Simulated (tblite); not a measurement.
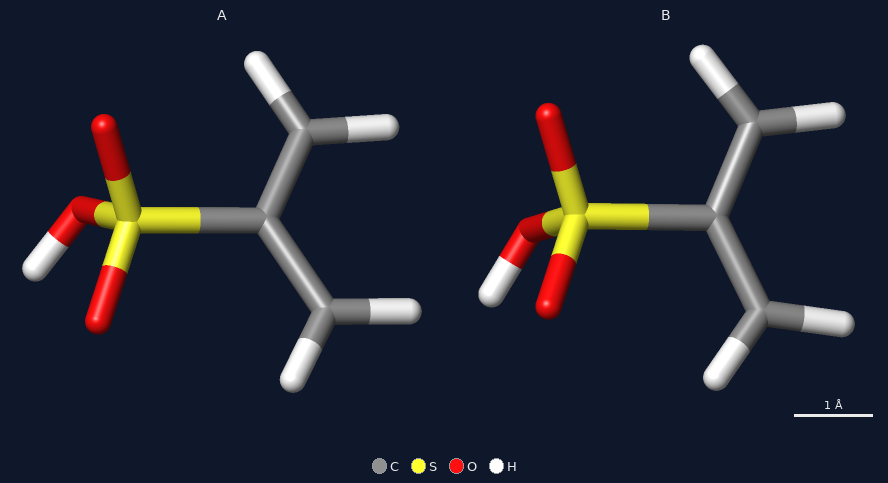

Two geometries of C₃H₅O₃S (multiplicity 2), drawn at one scale. One is the start of a relaxation, the other its converged end. A stick model, seen at a tilt.

These are results of GFN2-xTB geometry optimisation, gas phase (tblite), not measurements. 

Which geometry has the lower energy?

Structure B is the relaxed one. The energy falls by 20.3 kJ/mol in 90 geometry steps. The largest move after the best rigid fit is that of an H atom, 0.37 Å. By element the largest moves are H 0.37 Å, O 0.35 Å, C 0.18 Å, S 0.07 Å. Among the contacts that change: C–C 1.434 → 1.364 Å, C–S 1.769 → 1.800 Å, H–O 0.978 → 0.959 Å, C–C 1.349 → 1.364 Å. Among the angles between lasting bonds that change: C–C–C 122.3° → 130.6°, C–C–S 120.6° → 115.1°, C–C–H 122.4° → 118.8°.

Cost: the GFN2-xTB geometry optimisation behind this (12 atoms in its input) took 0.39 s of wall time on one thread of Arm Neoverse V2, with a peak memory of 0.18 GiB. The host was shared with other jobs, which can slow a run.
